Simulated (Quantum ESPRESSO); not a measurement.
# Sc (P6_3/mmc): coupling and resistivity with EPW, part 3 of 4

Wanted: λ, Tc and ρ(T) of Sc (P6_3/mmc) from Quantum ESPRESSO and EPW.

Quantum ESPRESSO 7.5; DFT PBE, scalar-relativistic, plane waves, PseudoDojo 0.4.1 norm-conserving pseudopotentials.

So far. Step 3 (Ground state): The Fermi level lies at 9.260 eV and the pressure is -0.0053 GPa. Step 4 (Phonons on the coarse mesh): The lowest mode off the zone centre lies at 94.9 cm⁻¹ and the highest of all solved modes at 230 cm⁻¹, so the solved wavevectors are stable. The acoustic modes at the centre lie within 17 cm⁻¹ of zero before the sum rule is imposed.

## 7. Wannier functions and couplings

Projections Sc s, p, d start 18 Wannier functions; states up to 2.5 eV over the Fermi level are frozen, and the projected functions are kept without the localisation step. Hamiltonian, force constants and couplings go to real space.

epw1.in reads:

```
--
&inputepw
   prefix = 'x'
   outdir = './tmp'
   dvscf_dir = './save'
   elph = .true.
   etf_mem = 1
   nbndsub = 18
   bands_skipped = 'exclude_bands = 1-8'
   use_ws = .true.
   vme = 'wannier'
   asr_typ = 'crystal'
   nk1 = 9
   nk2 = 9
   nk3 = 6
   nq1 = 3
   nq2 = 3
   nq3 = 2
   amass(1) = 44.9559
   epwwrite = .true.
   epwread = .false.
   wannierize = .true.
   num_iter = 0
   dis_win_max = 47.77
   dis_froz_max = 11.76
   proj(1) = 'Sc:s;p;d'
   wdata(1) = 'dis_num_iter = 600'
   wdata(2) = 'guiding_centres = .true.'
   wdata(3) = 'num_print_cycles = 50'
   wdata(4) = 'dis_mix_ratio = 0.7'
   band_plot = .true.
   filkf = 'path.dat'
   filqf = 'path.dat'
   fsthick = 100.0
   efermi_read = .true.
   fermi_energy = 9.2598
/
```

Run with:

```sh
$ OMP_NUM_THREADS=1 mpirun -n 8 epw.x -nk 8 -in epw1.in > epw1.out
```

Log:

```text
[the first part of the log is left out]
     Number of WS vectors for phonons       47
     Number of WS vectors for electron-phonon       47
     Maximum number of cores for efficient parallelization       94
     Inside velocity step 1
     Velocity matrix elements calculated
     Writing Hamiltonian, Dynamical matrix and EP vertex in Wann rep to file
     ===================================================================
     Memory usage:  VmHWM =       529Mb
                   VmPeak =      1001Mb
     ===================================================================
     Using q-mesh file: path.dat
     WARNING: q-point weigths do not add up to 1 [loadqmesh_serial]
     Size of q point mesh for interpolation:         40
     Using k-mesh file: path.dat
     WARNING: k-point weigths do not add up to 1 [loadkmesh_para]
     Size of k point mesh for interpolation:         40
     Fermi energy coarse grid =   9.259818 eV
     ===================================================================
     Fermi energy is read from the input file: Ef =   9.259800 eV
     ===================================================================
     Skipping    8 occupied bands:
     The Fermi level will be determined with   6.00000 electrons
              ibndmin =     1  ebndmin =     4.135 eV
              ibndmax =    18  ebndmax =    31.227 eV
     Number of ep-matrix elements per pool :         9720 ~=   75.94 Kb (@ 8 bytes/ DP)
     We only need to compute       40 q-points
     ===================================================================
     Memory usage:  VmHWM =       529Mb
                   VmPeak =      1001Mb
     ===================================================================
```

The job ended after 14 min (8 MPI ranks of Arm Neoverse V2, shared host).

Numbers from this step:

```yaml
r_m_s_error_of_the_interpolated_bands_from_2_ev_under_to_1_ev_over_the_fermi_level: 0.6 meV
largest_error_in_that_range: 1.7 meV
lowest_frequency_on_the_path: 0 cm⁻¹
```

The electronic bands at the labelled points (eV, zero at the Fermi level; # counts the bands kept):

| point | #1 | #2 | #3 | #4 | #5 | #6 |
| --- | --- | --- | --- | --- | --- | --- |
| Γ | -5.12 | -1.63 | 0.61 | 1.59 | 1.59 | 1.86 |
| M | -1.62 | -1.06 | -0.67 | -0.35 | 1.30 | 1.34 |
| K | -0.71 | -0.71 | -0.61 | -0.48 | 1.02 | 1.02 |
| Γ | -5.12 | -1.63 | 0.61 | 1.59 | 1.59 | 1.86 |
| A | -3.58 | -3.58 | 0.98 | 0.98 | 1.51 | 1.51 |
| L | -1.47 | -1.47 | 0.07 | 0.07 | 1.28 | 1.28 |

The same for Wannier interpolation:

| point | #1 | #2 | #3 | #4 | #5 | #6 |
| --- | --- | --- | --- | --- | --- | --- |
| Γ | -5.12 | -1.63 | 0.61 | 1.59 | 1.59 | 1.86 |
| M | -1.62 | -1.05 | -0.67 | -0.34 | 1.30 | 1.34 |
| K | -0.71 | -0.71 | -0.61 | -0.48 | 1.02 | 1.02 |
| Γ | -5.12 | -1.63 | 0.61 | 1.59 | 1.59 | 1.86 |
| A | -3.58 | -3.58 | 0.98 | 0.98 | 1.51 | 1.51 |
| L | -1.47 | -1.47 | 0.07 | 0.07 | 1.27 | 1.27 |

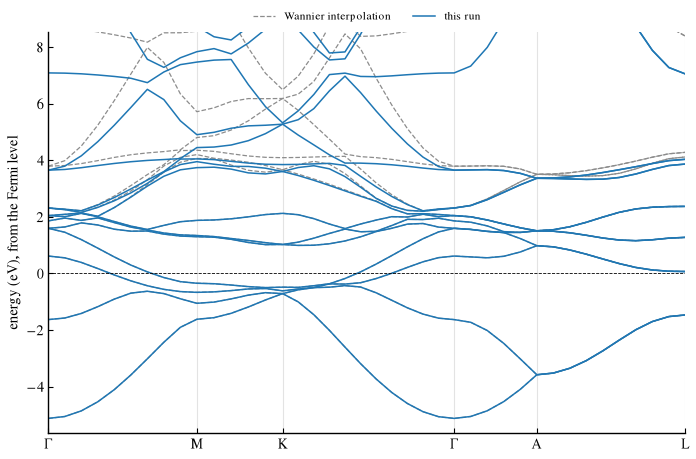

Electronic bands along the path; dashed: Wannier interpolation.

The phonon branches at the labelled points (cm⁻¹):

```
point  branch 1  branch 2  branch 3  branch 4  branch 5  branch 6
    Γ         0         0         0       136       136       230
    M       112       136       194       201       212       215
    K       169       169       177       177       202       207
    Γ         0         0         0       136       136       230
    A        93        93        93        93       160       160
    L       128       128       155       155       209       209
```

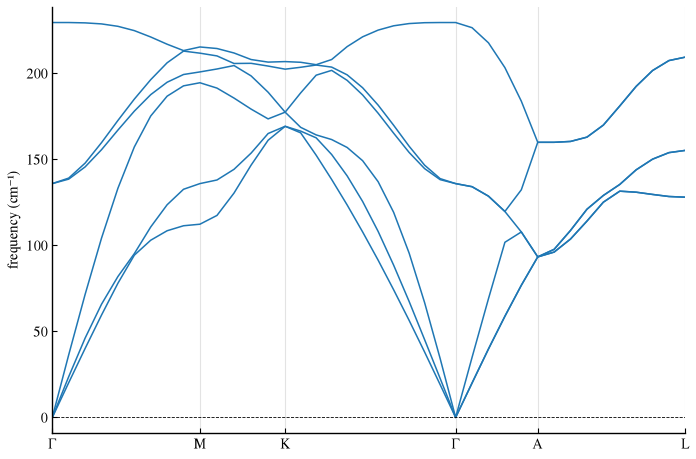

Phonon branches along the path.

Near the Fermi level the interpolated bands miss those of pw.x by 1 meV r.m.s. and 2 meV at most, each level matched to the nearest interpolated one; the r.m.s. value is under the 60 meV set for going on.

## 8. Coupling and Tc: fine k 16×16×8, q 8×8×4, width 0.15 eV, window 0.61 eV

The couplings are interpolated to a fine mesh near the Fermi level; their sum gives α²F and λ, and the linearised gap equation gives Tc.

a2f-1.in reads:

```
--
&inputepw
   prefix = 'x'
   outdir = './tmp'
   dvscf_dir = './save'
   elph = .true.
   etf_mem = 1
   nbndsub = 18
   bands_skipped = 'exclude_bands = 1-8'
   use_ws = .true.
   vme = 'wannier'
   asr_typ = 'crystal'
   nk1 = 9
   nk2 = 9
   nk3 = 6
   nq1 = 3
   nq2 = 3
   nq3 = 2
   amass(1) = 44.9559
   epwwrite = .false.
   epwread = .true.
   wannierize = .false.
   nkf1 = 16
   nkf2 = 16
   nkf3 = 8
   nqf1 = 8
   nqf2 = 8
   nqf3 = 4
   mp_mesh_k = .true.
   ephwrite = .true.
   eliashberg = .true.
   liso = .true.
   limag = .true.
   tc_linear = .true.
   tc_linear_solver = 'lapack'
   fsthick = 0.61
   degaussw = 0.15
   degaussq = 0.5
   nqstep = 500
   muc = 0.13
   wscut = 0.3
   nsiter = 500
   nstemp = 7
   temps = 0.5 1.0 2.0 4.0 8.0 16.0 32.0
/
```

Run with:

```sh
$ OMP_NUM_THREADS=1 mpirun -n 8 epw.x -nk 8 -in a2f-1.in > a2f-1.out
```

Log:

```text
[the first part of the log is left out]
            Electron smearing (eV) =    0.150000000000000D+00
                 Fermi window (eV) =    0.610000000000000D+00
     Finish writing .ephmat files
     ===================================================================
     Memory usage:  VmHWM =       125Mb
                   VmPeak =       602Mb
     ===================================================================
     Finish writing dos file x.dos
     Finish writing phdos files x.phdos and x.phdos_proj
     ===================================================================
     Solve isotropic Eliashberg equations
     ===================================================================
     Finish reading freq file
                  Fermi level (eV) =     9.2599332944E+00
     DOS(states/spin/eV/Unit Cell) =     2.1627851491E+00
            Electron smearing (eV) =     1.5000000000E-01
                 Fermi window (eV) =     6.1000000000E-01
     Nr irreducible k-points within the Fermi shell =       141 out of       150
           6 bands within the Fermi window
     Finish reading egnv file
     Max nr of q-points =       254
     Finish reading ikmap files
     Start reading .ephmat files
     Finish reading .ephmat files
     a2f file is not found to estimate initial gap: calculating a2f files
     Finish reading a2f file
     Electron-phonon coupling strength =    0.5062950
     Estimated Tc using McMillan expression =   1.5829 K for muc =   0.1300
     Estimated Tc using Allen-Dynes modified McMillan expression =   1.6120 K
     Estimated Tc using SISSO machine learning model =   1.6571 K
     Estimated w_log =  17.4551 meV
     Estimated BCS superconducting gap using McMillan Tc =   0.2401 meV
     WARNING WARNING WARNING
     The code may crash since tempsmax =   32.000 K is larger than McMillan Tc =     1.583 K
     Start: Solving (isotropic) linearized Eliashberg equation with solver = lapack
     For the first Temp.    0.50  K
       Total number of frequency points nsiw(     1) =   1108
       Cutoff frequency wscut =     0.3001
     Superconducting transition temp. Tc is the one which has Max. eigenvalue close to 1
      -----------------------------------------------------------------
             Temp.       Max.         nsiw     wscut    Nr. of iters
             (K)       eigenvalue    (itemp)   (eV)      to Converge
      -----------------------------------------------------------------
             0.50      1.6067477     1108      0.3001        1
             1.00      1.3519051      554      0.3002        1
             2.00      1.0991541      277      0.3005        1
             4.00      0.8497230      139      0.3021        1
             8.00      0.6046274       69      0.3010        1
            16.00      0.3694573       35      0.3075        1
            32.00      0.1614354       17      0.3032        1
      -----------------------------------------------------------------
     Finish: Solving (isotropic) linearized Eliashberg equation
```

The job ended after 88 s (8 MPI ranks; 12 min of CPU time).

This step gave:

| Property | Result |
| --- | --- |
| coupling constant λ | 0.5063 |
| log mean phonon energy ħω_log | 17.46 meV |
| density of states at the Fermi level | 2.163 states/eV a spin and cell |
| Fermi level on the fine mesh | 9.260 eV |

The a2F has structure finer than the step of the table below, so its rows give means over 2 meV, whole bins alone (the curve runs from 0.063 to 31.1 meV). Peaks (meV: height): 14.6: 0.451, 20.1: 0.392, 21.8: 0.330, 25.6: 0.593.

The a2F by phonon energy; means over each step:

```
phonon energy (meV)     a2F
                  2       0
                  4  7.7e-4
                  6  0.0141
                  8  0.0108
                 10  0.0510
                 12   0.109
                 14   0.331
                 16   0.266
                 18   0.223
                 20   0.320
                 22   0.301
                 24   0.293
                 26   0.365
                 28  0.0230
                 30  4.2e-4
```

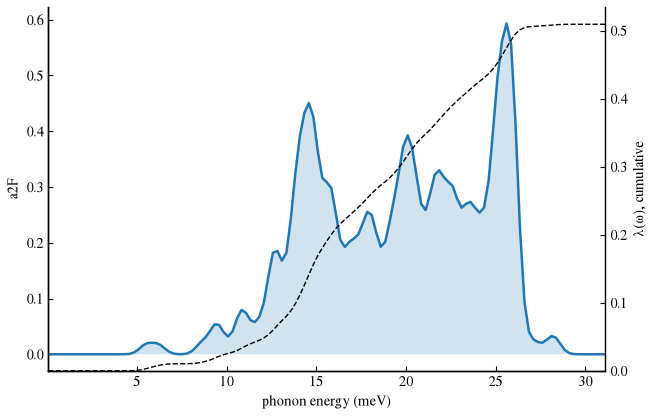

A2F, plotted against phonon energy. The dashed line is the running λ.

λ = 0.506 and ħω_log = 17.5 meV. The eigenvalue passes 1 near 2.6 K.

## 9. Resistivity: fine k 20×20×10, q 10×10×5, adaptive width, window 0.32 eV

The Boltzmann equation is solved by iteration on a fine mesh; only states within the window around the Fermi level enter.

bte-1.in reads:

```
--
&inputepw
   prefix = 'x'
   outdir = './tmp'
   dvscf_dir = './save'
   elph = .true.
   etf_mem = 1
   nbndsub = 18
   bands_skipped = 'exclude_bands = 1-8'
   use_ws = .true.
   vme = 'wannier'
   asr_typ = 'crystal'
   nk1 = 9
   nk2 = 9
   nk3 = 6
   nq1 = 3
   nq2 = 3
   nq3 = 2
   amass(1) = 44.9559
   epwwrite = .false.
   epwread = .true.
   wannierize = .false.
   nkf1 = 20
   nkf2 = 20
   nkf3 = 10
   nqf1 = 10
   nqf2 = 10
   nqf3 = 5
   mp_mesh_k = .true.
   scattering = .true.
   iterative_bte = .true.
   epmatkqread = .false.
   assume_metal = .true.
   int_mob = .false.
   carrier = .false.
   ngaussw = -99
   mob_maxiter = 200
   broyden_beta = 0.7
   fsthick = 0.32
   degaussw = 0.0
   nstemp = 6
   temps = 150 200 273 300 400 500
   restart = .false.
   selecqread = .false.
/
```

Run with:

```sh
$ OMP_NUM_THREADS=1 mpirun -n 8 epw.x -nk 8 -in bte-1.in > bte-1.out
```

Log:

```text
[the first part of the log is left out]
     =============================================================================================
     Start solving iterative Boltzmann Transport Equation
     =============================================================================================
     Iteration number:         1
     =============================================================================================
       Temp     Fermi        DOS        Population SR                 Conductivity
        [K]      [eV]    [states/Ry] [carriers per cell]               [Ohm.cm]^-1
     =============================================================================================
      150.000   9.2583   0.12876E+02  -0.19845E-14    0.212785E+05    0.370300E-03    0.000000E+00
                                      -0.41633E-15    0.370300E-03    0.212785E+05    0.000000E+00
                                       0.00000E+00    0.000000E+00    0.000000E+00    0.755753E+05
      200.000   9.2594   0.14835E+02  -0.41078E-14    0.169876E+05    0.295627E-03    0.000000E+00
                                       0.94368E-15    0.295627E-03    0.169876E+05    0.000000E+00
                                       0.00000E+00    0.000000E+00    0.000000E+00    0.551402E+05
      273.000   9.2602   0.14880E+02   0.43854E-14    0.132750E+05    0.231019E-03    0.000000E+00
                                      -0.11103E-15    0.231019E-03    0.132750E+05    0.000000E+00
                                       0.00000E+00    0.000000E+00    0.000000E+00    0.387756E+05
      300.000   9.2603   0.14804E+02   0.27754E-15    0.123071E+05    0.214174E-03    0.000000E+00
                                      -0.11102E-14    0.214174E-03    0.123071E+05    0.000000E+00
                                       0.00000E+00    0.000000E+00    0.000000E+00    0.347978E+05
      400.000   9.2603   0.14842E+02  -0.27767E-15    0.970137E+04    0.168828E-03    0.000000E+00
                                       0.33307E-15    0.168828E-03    0.970137E+04    0.000000E+00
                                       0.00000E+00    0.000000E+00    0.000000E+00    0.249220E+05
      500.000   9.2597   0.14952E+02  -0.27723E-15    0.798171E+04    0.138902E-03    0.000000E+00
                                      -0.55721E-16    0.138902E-03    0.798172E+04    0.000000E+00
                                       0.00000E+00    0.000000E+00    0.000000E+00    0.192015E+05
                                                      0.755753E+05    Max error
     [...]
     Iteration number:        18
     =============================================================================================
       Temp     Fermi        DOS        Population SR                 Conductivity
        [K]      [eV]    [states/Ry] [carriers per cell]               [Ohm.cm]^-1
     =============================================================================================
      150.000   9.2583   0.12876E+02  -0.19332E-13    0.217785E+05    0.378999E-03    0.000000E+00
                                       0.31364E-14    0.378999E-03    0.217785E+05    0.000000E+00
                                       0.00000E+00    0.000000E+00    0.000000E+00    0.776185E+05
      200.000   9.2594   0.14835E+02  -0.35527E-14    0.173761E+05    0.302388E-03    0.000000E+00
                                       0.22760E-14    0.302388E-03    0.173761E+05    0.000000E+00
                                       0.00000E+00    0.000000E+00    0.000000E+00    0.566375E+05
      273.000   9.2602   0.14880E+02  -0.47184E-14    0.135704E+05    0.236158E-03    0.000000E+00
                                      -0.33307E-15    0.236158E-03    0.135704E+05    0.000000E+00
                                       0.00000E+00    0.000000E+00    0.000000E+00    0.398366E+05
      300.000   9.2603   0.14804E+02   0.16653E-15    0.125793E+05    0.218911E-03    0.000000E+00
                                      -0.55511E-15    0.218911E-03    0.125793E+05    0.000000E+00
                                       0.00000E+00    0.000000E+00    0.000000E+00    0.357527E+05
      400.000   9.2603   0.14842E+02   0.55497E-16    0.991598E+04    0.172563E-03    0.000000E+00
                                       0.11105E-15    0.172563E-03    0.991598E+04    0.000000E+00
                                       0.00000E+00    0.000000E+00    0.000000E+00    0.256118E+05
      500.000   9.2597   0.14952E+02  -0.72163E-15    0.816351E+04    0.142065E-03    0.000000E+00
                                      -0.38858E-15    0.142065E-03    0.816351E+04    0.000000E+00
                                       0.00000E+00    0.000000E+00    0.000000E+00    0.197353E+05
                                                      0.450033E-06    Max error
```

Wall time 2.4 min (8 MPI ranks).

This step gave:

| Quantity | Value |
| --- | --- |
| iterations | 18 |
| resistivity at 300 K | 62.32 μΩ cm |

Resistivity, by row:

| T (K) | rho_xx (μΩ cm) | rho_yy | rho_zz | relaxation-time approximation, mean of the axes (μΩ cm) |
| --- | --- | --- | --- | --- |
| 150 | 45.92 | 45.92 | 12.88 | 31.7 |
| 200 | 57.55 | 57.55 | 17.66 | 40.28 |
| 273 | 73.69 | 73.69 | 25.1 | 52.45 |
| 300 | 79.5 | 79.5 | 27.97 | 56.88 |
| 400 | 100.8 | 100.8 | 39.04 | 73.34 |
| 500 | 122.5 | 122.5 | 50.67 | 90.07 |

ρ(300 K) = 62.3 μΩ cm, mean of the axes; the relaxation-time start gave 56.9. One mesh does not show convergence.

## 10. Coupling and Tc, input with a fault, fine q mesh 14×14×8, fine mesh 14×14×8

Another input is tried.

bad.in reads:

```
--
&inputepw
   prefix = 'x'
   outdir = './tmp'
   dvscf_dir = './save'
   elph = .true.
   etf_mem = 1
   nbndsub = 18
   bands_skipped = 'exclude_bands = 1-8'
   use_ws = .true.
   vme = 'wannier'
   asr_typ = 'crystal'
   nk1 = 9
   nk2 = 9
   nk3 = 6
   nq1 = 3
   nq2 = 3
   nq3 = 2
   amass(1) = 44.9559
   epwwrite = .false.
   epwread = .true.
   wannierize = .false.
   nkf1 = 14
   nkf2 = 14
   nkf3 = 8
   nqf1 = 14
   nqf2 = 14
   nqf3 = 8
   mp_mesh_k = .true.
   ephwrite = .true.
   eliashberg = .true.
   liso = .true.
   limag = .true.
   tc_linear = .true.
   tc_linear_solver = 'lapack'
   fsthick = 0.4
   degaussw = 0.6
   degaussq = 0.5
   nqstep = 500
   muc = 0.13
   wscut = 0.3
   nsiter = 500
   nstemp = 7
   temps = 0.5 1.0 2.0 4.0 8.0 16.0 32.0
/
```

Run with:

```sh
$ OMP_NUM_THREADS=1 mpirun -n 8 epw.x -nk 8 -in bad.in > bad.out
```

Log:

```text
[banner, memory and clock lines left out]
``:oss/
                           `.+s+.     .+ys--yh+     `./ss+.
                          -sh//yy+`   +yy   +yy    -+h+-oyy
                          -yh- .oyy/.-sh.   .syo-.:sy-  /yh
                 `.-.`    `yh+   -oyyyo.     `/syys:    oys      `.`
               `/+ssys+-` `sh+      `                   oys`   .:osyo`
               -yh- ./syyooyo`                          .sys+/oyo--yh/
               `yy+    .-:-.                             `-/+/:`  -sh-
                /yh.                                              oys
          ``..---hho---------`   .---------..`      `.-----.`    -hd+---.
       `./osmNMMMMMMMMMMMMMMMs. +NNMMMMMMMMNNmh+.   yNMMMMMNm-  oNMMMMMNmo++:`
       +sy--/sdMMMhyyyyyyyNMMh- .oyNMMmyyyyyhNMMm+` -yMMMdyyo:` .oyyNMMNhs+syy`
       -yy/   /MMM+.`-+/``mMMy-   `mMMh:`````.dMMN:` `MMMy-`-dhhy```mMMy:``+hs
        -yy+` /MMMo:-mMM+`-oo/.    mMMh:     `dMMN/`  dMMm:`dMMMMy..MMMo-.+yo`
         .sys`/MMMMNNMMMs-         mMMmyooooymMMNo:   oMMM/sMMMMMM++MMN//oh:
          `sh+/MMMhyyMMMs- `-`     mMMMMMMMMMNmy+-`   -MMMhMMMsmMMmdMMd/yy+
    `-/+++oyy-/MMM+.`/hh/.`mNm:`   mMMd+/////:-.`      NMMMMMd/:NMMMMMy:/yyo/:.`
   +os+//:-..-oMMMo:--:::-/MMMo. .-mMMd+---`           hMMMMN+. oMMMMMo. `-+osyso:`
   syo     `mNMMMMMNNNNNNNNMMMo.oNNMMMMMNNNN:`         +MMMMs:`  dMMMN/`     ``:syo
   /yh`     :syyyyyyyyyyyyyyyy+.`+syyyyyyyyo:`         .oyys:`   .oyys:`        +yh
   -yh-        ````````````````    `````````              ``        ``          oys
   -+h/------------------------::::::::://////++++++++++++++++++++++///////::::/yd:
   shdddddddddddddddddddddddddddddhhhhhhhhyyyyyssssssssssssssssyyyyyyyhhhhhhhddddh`
 Lee, H., Poncé, S., Bushick, K., Hajinazar, S., Lafuente-Bartolome, J.,Leveillee, J.,
    Lian, C., Lihm, J., Macheda, F., Mori, H., Paudyal, H., Sio, W., Tiwari, S.,
 Zacharias, M., Zhang, X., Bonini, N., Kioupakis, E., Margine, E.R., and Giustino F.,
                                                     npj Comput Mater 9, 156 (2023)
     Program EPW v.6.0
 %%%%%%%%%%%%%%%%%%%%%%%%%%%%%%%%%%%%%%%%%%%%%%%%%%%%%%%%%%%%%%%%%%%%%%%%%%%%%%
     Error in routine readin (1):
      degaussw too close to fsthick
 %%%%%%%%%%%%%%%%%%%%%%%%%%%%%%%%%%%%%%%%%%%%%%%%%%%%%%%%%%%%%%%%%%%%%%%%%%%%%%
     stopping ...
MPI_ABORT was invoked on rank 0 in communicator MPI_COMM_WORLD
  Proc: [[31047,1],0]
  Errorcode: 1
You may or may not see output from other processes, depending on
exactly when Open MPI kills them.
prterun has exited due to process rank 0 with PID 0 on node (host) calling
"abort". This may have caused other processes in the application to be
terminated by signals sent by prterun (as reported here).
```

The job ended after 0.52 s (8 MPI ranks).

The input was rejected at the start.

The program's message: “Error in routine readin (1): degaussw too close to fsthick”

The fault put into the input: a delta width larger than the window.

[end of part 3 of 4]

[The logs of pw.x and epw.x are selected lines.]

[Logs are printed without paths, hosts, clocks, repeated set-up lines and the standing remarks that a program may print on its own settings, such as how far it seeks lower states.]

[Hosts, paths, dates, database ids (printed as entryN), source tags and the programs' standing remarks are cut or masked in the printed files.]
